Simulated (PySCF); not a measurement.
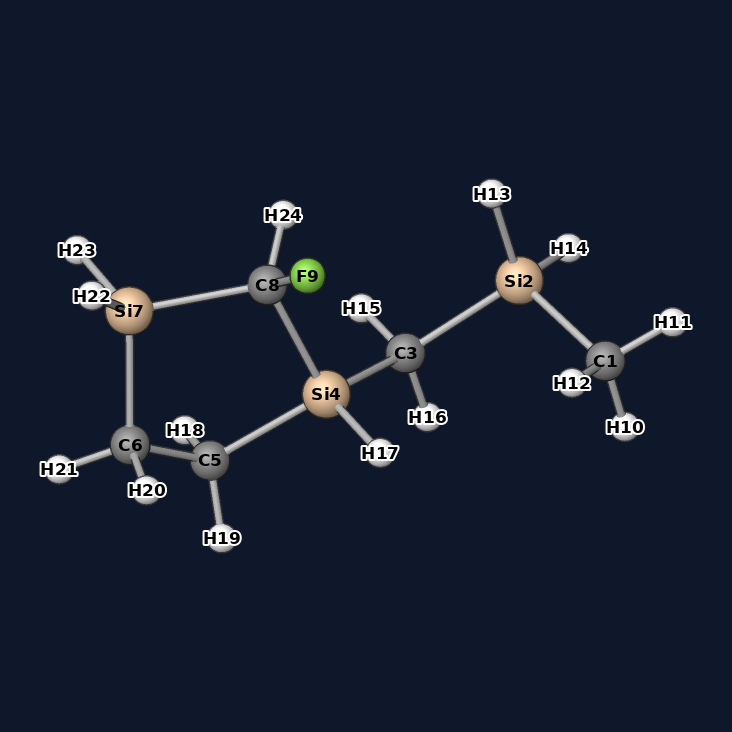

The questions are on isotropic NMR shieldings of the Si atoms. The computed structure is the end point of a GFN2-xTB optimisation. No frequency run is at hand to confirm it as a minimum. Method: GIAO PBE0/pcSseg-1 NMR shielding, non-relativistic, gas phase (PySCF 2.14.0).

List the isotropic NMR shieldings of the Si atoms.

```csv
atom,σ (ppm)
Si2,394.8
Si4,348.0
Si7,379.7
```

The geometry is semi-empirical. Around Si such bond lengths and angles can be off by a tenth of an ångström or more and by several degrees, and values that hang on the shape move with them.

The PBE0/pcSseg-1 NMR shielding run behind this (24 atoms in its input) needed 1.9 min (wall time) on one thread of Arm Neoverse N1, with a peak memory of 1.2 GiB. The host was shared, so the time is rough.
